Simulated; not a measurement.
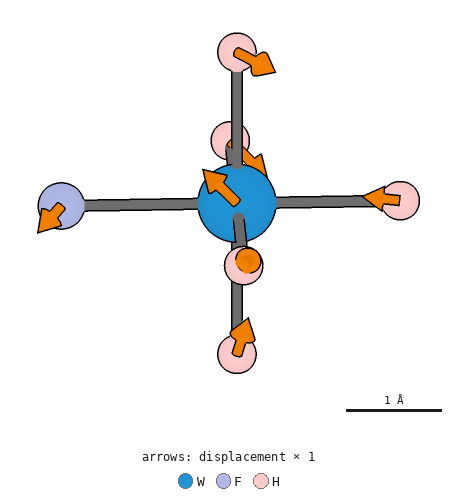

A relaxation of WH$_{5}$F. The starting structure is drawn; orange arrows show the displacements, at their true length. The two geometries are superimposed by the best rigid fit.

Style: ball-and-stick. Shown at a tilt.

The run prepares the start of a later molecular dynamics calculation, from a guessed geometry.

Level of theory: RKS B3LYP-D4/def2-mTZVP.

The input:
```yaml
crystal:
  periodic: [false, false, false]
  atoms:
    - { symbol: W, position_ang: [0.0, 0.0, 0.0] }
    - { symbol: F, position_ang: [0.0, 0.0, 1.85] }
    - { symbol: H, position_ang: [1.72, 0.0, 0.0] }
    - { symbol: H, position_ang: [0.0, 1.72, 0.0] }
    - { symbol: H, position_ang: [-1.72, 0.0, 0.0] }
    - { symbol: H, position_ang: [0.0, -1.72, 0.0] }
    - { symbol: H, position_ang: [0.0, 0.0, -1.72] }
basis:
  gaussian: { orbitals: def2-mTZVP }
hamiltonian:
  xc: b3lyp
  dispersion: d4
relax:
  f_tol: 0.02
  max_steps: 40
output:
  orbitals: {}
```

Run as
```bash
dft run input.yaml --threads 1 --pin off --max-ram 2048MiB --backend cpu --events-out ev --progress --plain --runs-dir out
```

**What did the optimiser do to the structure, and how much energy did it gain?**

The largest moves after the best rigid fit, 0.58 Å, are those of H4 and H5. By element the largest moves are H 0.58 Å, W 0.54 Å, F 0.41 Å. Near-neighbour distances that change, for instance: W1–H3 1.720 → 1.661 Å, W1–F2 1.850 → 1.899 Å, W1–H7 1.720 → 1.701 Å, W1–H4 1.720 → 1.712 Å. Among the angles between lasting bonds that change: H3–W1–H5 180.0° → 122.1°, F2–W1–H7 180.0° → 146.2°, F2–W1–H4 90.0° → 120.9°. Over 34 geometry steps the energy falls by 437.1 kJ/mol. The largest force component goes from 5.8 to 0.0089 eV/Å. The forces were under the threshold at step 7 (counted from 0), but the run went on from there.

The B3LYP-D4/def2-mTZVP relaxation behind this (7 atoms in its input) needed 85 s on one thread of Arm Neoverse V2, with a peak memory of 0.13 GiB. The host was shared, so the time is rough. The program was a development build.
